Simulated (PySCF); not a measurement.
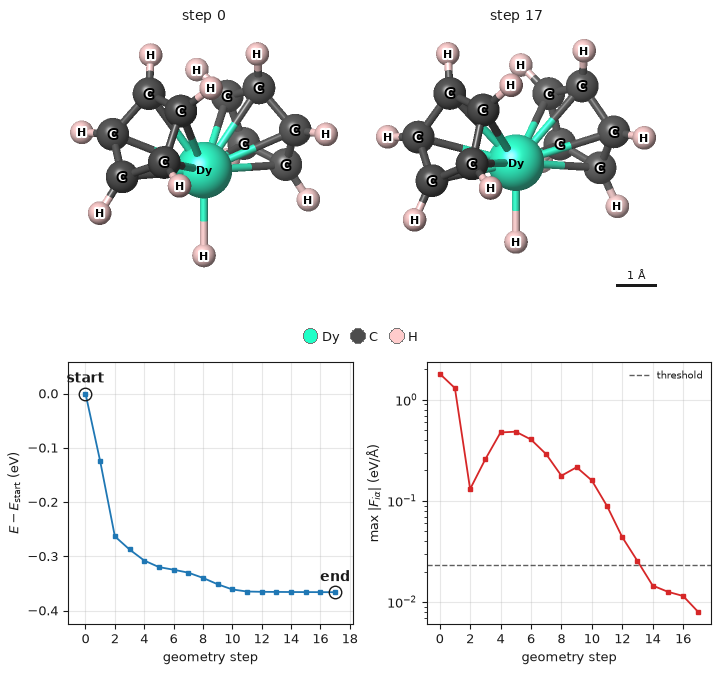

First and last geometry of a relaxation of C₁₀H₁₁Dy, with the history of the run. Style: ball-and-stick. Shown from a free direction.

Theory: RKS TPSS, Dy lcecp-1-SVP with ECP55, C def2-SVP, H def2-SVP; non-relativistic Hamiltonian with scalar-relativistic core potentials; density fitting (PySCF). Settings: symmetry kept (C2).

> Read the history and describe the run.

It converged. Over 17 geometry steps the energy falls by 0.366 eV. Largest force component: 1.8 eV/Å at the start, 0.0079 eV/Å at the end. The largest moves after the best rigid fit, 0.46 Å, are those of H atoms. Largest moves by element: H 0.46 Å, C 0.35 Å, Dy 0.19 Å. Among the contacts that change: Dy–H 2.188 → 2.031 Å, C–Dy 2.568 → 2.677 Å. Among the angles between lasting bonds that change: Dy–C–H 120.7° → 117.5°, Dy–C–H 120.7° → 117.9°, Dy–C–H 120.7° → 118.6°.

Timing: the PySCF run behind this (22 atoms in its input) took 5.7 min of wall time on 4 threads of Arm Neoverse V2. The host was shared with other jobs.
